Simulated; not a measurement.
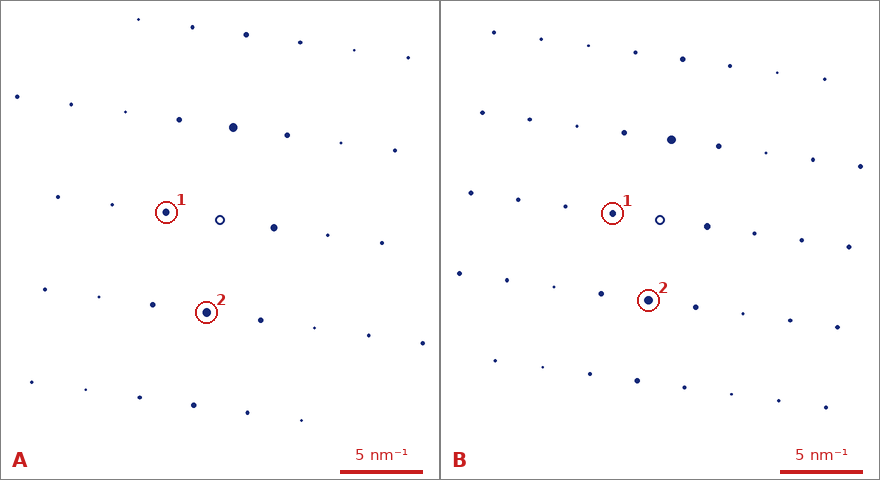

Kinematic electron diffraction patterns (120 kV, B = 0.5 Å², same scale) along [011] of the run's own cell, for the start and the end of one relaxation of Y2Re with DFT PBE, scalar-relativistic, plane waves, PAW. k mesh 12×12×12. The start is a generated model structure, and the relaxation ends in the nearest stationary point of its symmetry, not necessarily the ground state. Spot 1 is -1 0 0 and spot 2 is 0 -1 1 in both.

Start structure:

```
CELL_PARAMETERS angstrom
2.00719 1.15885 6.13960
-2.00719 1.15885 6.13960
0.00000 -2.31770 6.13960
ATOMIC_POSITIONS crystal
Y 0.75209 0.75209 0.75209
Y 0.24791 0.24791 0.24791
Re 0.00000 0.00000 0.00000
```

Which pattern belongs to the start structure, and which to the relaxed one?

B is the start: its cell gives d(1) = 3.416 Å, d(2) = 2.007 Å and an angle of 90.0°. A is the relaxed structure, with d(1) = 2.991 Å (-12.4 %), d(2) = 1.743 Å (-13.2 %) and 90.0°.

What did the relaxation do to the structure and the energy?

The volume changed by -9.8 % to 25.77 Å³ an atom; with the mean shift removed, the atoms moved by up to 0.15 Å relative to the cell; the space group stayed R-3m (No. 166); the free energy fell by 130 meV an atom. Relaxed cell: a = 7.616 Å, b = 7.616 Å, c = 7.616 Å, α = 26.46°, β = 26.46°, γ = 26.46°.

Cost: the PBE cell relaxation behind this (3 atoms in its input) took 6.6 min of wall time on one thread of AMD EPYC 7R43 (Zen 3), with a peak memory of 0.63 GiB. Launch command: `dft run input.yaml --threads 1 --pin off --max-ram 2560MiB --backend cpu --events-out ev --progress --plain --runs-dir out`. The host was shared, and the program was a development build.
